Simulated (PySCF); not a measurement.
| atom | x (Å) | y (Å) | z (Å) |
| --- | --- | --- | --- |
| C | -2.9357 | -0.2363 | -0.2064 |
| C | -1.6660 | 0.0938 | 0.0029 |
| C | -0.7735 | -0.7040 | 0.8283 |
| N | 0.4328 | -0.4688 | 1.0882 |
| Si | 1.6011 | 0.7335 | 0.6882 |
| N | 3.0390 | -0.0183 | 0.0970 |
| H | -3.5918 | 0.3600 | -0.8177 |
| H | -3.3650 | -1.1232 | 0.2322 |
| H | -1.2336 | 0.9828 | -0.4347 |
| H | -1.2219 | -1.6026 | 1.2633 |
| H | 1.9096 | 1.3349 | 1.9816 |
| H | 1.2767 | 1.7203 | -0.3485 |
| H | 3.0217 | -0.4100 | -0.8313 |
| H | 3.5057 | -0.6627 | 0.7148 |

Geometry: GFN2-xTB.

Level of theory: PySCF, PBE0/pcSseg-1, SCF density, gas phase, non-relativistic.

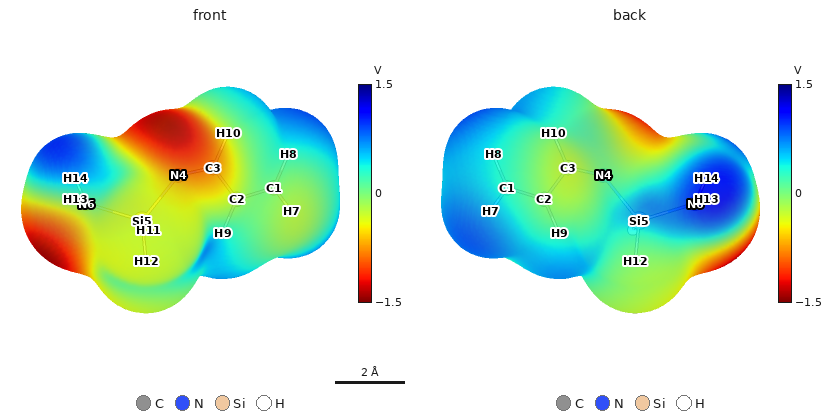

C₃H₈N₂Si. The electrostatic potential painted on the density surface at 0.001 e/bohr³, seen from the front and from behind; red is negative and blue positive.

Describe the electrostatic potential map.

The most negative region (about −1.4 V) lies over N4 and N6, the most positive (about +1.1 V) over H13.

What dipole moment does the calculation give?

Its dipole moment is 2.44 D.

Timing: the PBE0/pcSseg-1 NMR shielding run behind this (14 atoms in its input) needed 38 s on one thread of Arm Neoverse N1, with a peak memory of 0.7 GiB. The host was shared with other jobs, which can slow a run.
